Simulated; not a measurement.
## Run report: C₂H₇AlO, frequency calculation

System: C₂H₇AlO, SMILES C[CH2][AlH][OH].
Method: HF/6-31G*, RHF.

The geometry was optimised with HF/6-31G*. Figures and captions count atoms from 1; the log counts them from 0 in places.

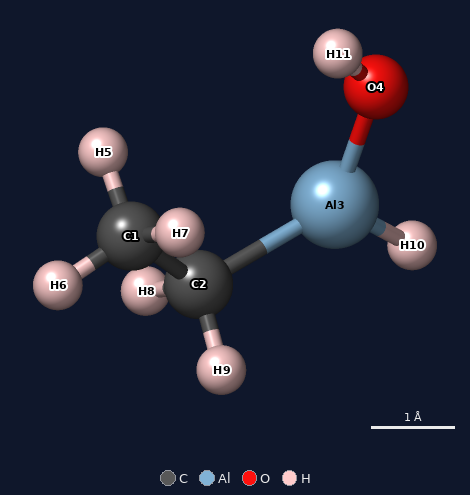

**Figure 1.** The structure (ball-and-stick view, seen at a tilt; atoms are numbered from 1 in the order of the input). Sticks mark near contacts. Bond lengths as drawn: Al–C 1.98 Å, Al–H 1.58 Å, Al–O 1.70 Å, C–C 1.54 Å, C–H 1.09 Å and H–O 0.94 Å.

## Input
```yaml
basis:
  gaussian: {orbitals: "6-31G*"}
crystal:
  periodic: [false, false, false]
  atoms:
    - symbol: C
      position_ang: [-1.125874, 0.845710, 0.117761]
    - symbol: C
      position_ang: [0.174833, 0.386965, 0.798193]
    - symbol: Al
      position_ang: [1.261685, -0.961916, -0.152269]
    - symbol: O
      position_ang: [0.780418, -1.597847, -1.654861]
    - symbol: H
      position_ang: [-1.809220, 0.015670, -0.041594]
    - symbol: H
      position_ang: [-1.655515, 1.585537, 0.712008]
    - symbol: H
      position_ang: [-0.933555, 1.294516, -0.853263]
    - symbol: H
      position_ang: [-0.052891, -0.006835, 1.790439]
    - symbol: H
      position_ang: [0.810400, 1.253369, 0.990021]
    - symbol: H
      position_ang: [2.623038, -1.516774, 0.428093]
    - symbol: H
      position_ang: [-0.008118, -1.355295, -2.114028]
hamiltonian: {xc: hf}
phonons: {temperatures: {t_min: 298.15, t_max: 298.15, t_step: 1}}
```

Run on 1 thread of Arm Neoverse V2, 24 GiB of memory available, shared host.

Command:
```bash
dft run job.yaml --threads 1 --pin off --max-ram 3480MiB --events-out events.jsonl --progress --plain --runs-dir runs
```

## What the program printed
```
Functional definition: HF
  name "HF"
  exchange = exact_x
  correlation = 0
873 factors; integrals over basis functions are off by at most 3.6e-4 eV
mean field evaluation 1: about -10788.7434 eV, gradient 4.2e1 eV
mean field evaluation 2: about -10788.7932 eV, gradient 4.2e1 eV
mean field evaluation 4: about -10792.4887 eV, gradient 3.3e0 eV
mean field evaluation 8: about -10792.5279 eV, gradient 1.3e-4 eV
mean field -10792.52786313 eV, -396.6180835318 hartree, gradient 1.8e-5 eV, S^2 0.000000; 0 other end points of the search recorded, 0 dependent functions left out
the calculation of the forces begins
reference -10792.52786313 eV, -396.6180835318 hartree; 20, 20 occupied and 58, 58 virtual orbitals, 873 factors
these checks for a lower state are left out or cut short: stability, starts, cluster_reference, orbital_swaps, neighbouring_geometries, increment
873 factors; integrals over basis functions are off by at most 3.6e-4 eV
mean field evaluation 16: about -10792.5277 eV, gradient 2.6e-6 eV
mean field -10792.52769178 eV, -396.6180772350 hartree, gradient 2.8e-6 eV, S^2 0.000000; 0 other end points of the search recorded, 0 dependent functions left out
[... from here on the field's lines of each further geometry are left out, up to the last ...]
the calculation of the forces begins
reference -10792.52781147 eV, -396.6180816336 hartree; 20, 20 occupied and 58, 58 virtual orbitals, 873 factors
these checks for a lower state are left out or cut short: stability, starts, cluster_reference, orbital_swaps, neighbouring_geometries, increment
873 factors; integrals over basis functions are off by at most 3.6e-4 eV
mean field -10792.52781374 eV, -396.6180817167 hartree, gradient 2.8e-6 eV, S^2 0.000000; 0 other end points of the search recorded, 0 dependent functions left out
the calculation of the forces begins
reference -10792.52781374 eV, -396.6180817167 hartree; 20, 20 occupied and 58, 58 virtual orbitals, 873 factors
Total energy: -10792.52786313 eV, -396.6180835318 hartree
Atom 0 at    -1.125874     0.845710     0.117761 Å, force    -0.000768     0.000282     0.000213 eV/Å
Atom 1 at     0.174833     0.386965     0.798193 Å, force     0.000178    -0.000367    -0.000306 eV/Å
Atom 2 at     1.261685    -0.961916    -0.152269 Å, force     0.001093    -0.000514     0.000425 eV/Å
Atom 3 at     0.780418    -1.597847    -1.654861 Å, force    -0.001196     0.000777    -0.000317 eV/Å
Atom 4 at    -1.809220     0.015670    -0.041594 Å, force     0.000120     0.000201     0.000150 eV/Å
Atom 5 at    -1.655515     1.585537     0.712008 Å, force     0.000882    -0.001097    -0.000621 eV/Å
Atom 6 at    -0.933555     1.294516    -0.853263 Å, force     0.000025    -0.000089     0.000030 eV/Å
Atom 7 at    -0.052891    -0.006835     1.790439 Å, force    -0.001002     0.000606     0.001548 eV/Å
Atom 8 at     0.810400     1.253369     0.990021 Å, force     0.000178     0.001665     0.000655 eV/Å
Atom 9 at     2.623038    -1.516774     0.428093 Å, force    -0.000804    -0.000393    -0.001299 eV/Å
Atom 10 at    -0.008118    -1.355295    -2.114028 Å, force     0.001293    -0.001069    -0.000478 eV/Å
Dipole moment:    -0.299406     0.252408     0.075652 e Å
Vibrations: 53.31 122.16 215.62 344.39 383.10 480.36 571.03 654.21 678.67 757.02 892.38 1006.85 1036.63 1100.29 1370.16 1376.25 1563.01 1597.12 1646.16 1656.31 2037.70 3151.42 3175.48 3186.84 3240.63 3241.35 4176.41 cm⁻¹, zero-point energy 2.462008 eV
```

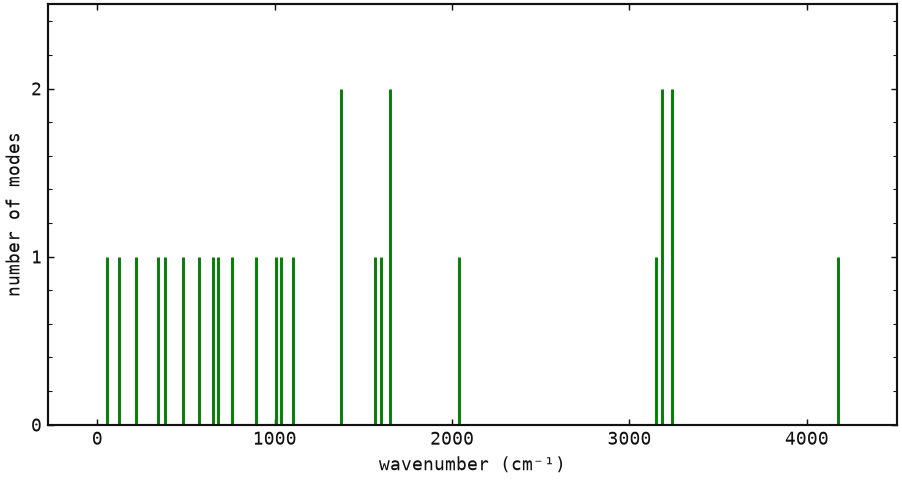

**Figure 2.** Harmonic vibrational wavenumbers from the force constants; neighbouring modes closer than 19 cm⁻¹ are counted in one stick. 27 modes from 53 to 4176 cm⁻¹, none imaginary.

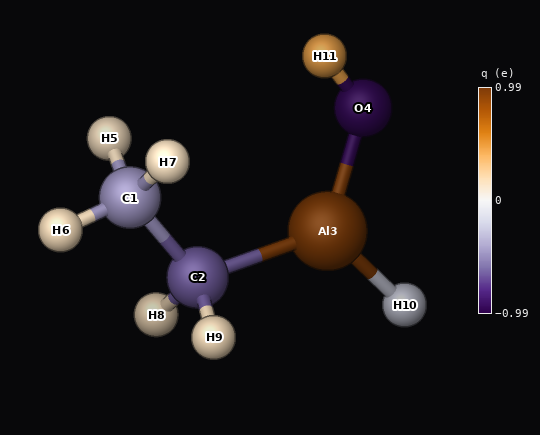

**Figure 3.** Mulliken charges, as the colour of each atom (ball-and-stick view, seen at a tilt; atoms are numbered from 1 in the order of the input; Mulliken charges depend strongly on the basis). By element: C −0.64 to −0.46, Al +0.95, O −0.93 and H −0.17 to +0.45 e.

## Key numbers

```json
{"quantity": "outcome", "value": "converged"}
{"quantity": "total energy", "value": "−396.618084 hartree"}
{"quantity": "basis functions", "value": "78"}
{"quantity": "largest force", "value": "0.002 eV/Å"}
{"quantity": "zero-point energy", "value": "0.090477 hartree"}
{"quantity": "dipole moment", "value": "1.92 D"}
{"quantity": "wavenumbers, lowest and highest", "value": "53 and 4176 cm⁻¹"}
{"quantity": "wall time", "value": "65 s"}
{"quantity": "peak memory", "value": "0.14 GiB"}
```
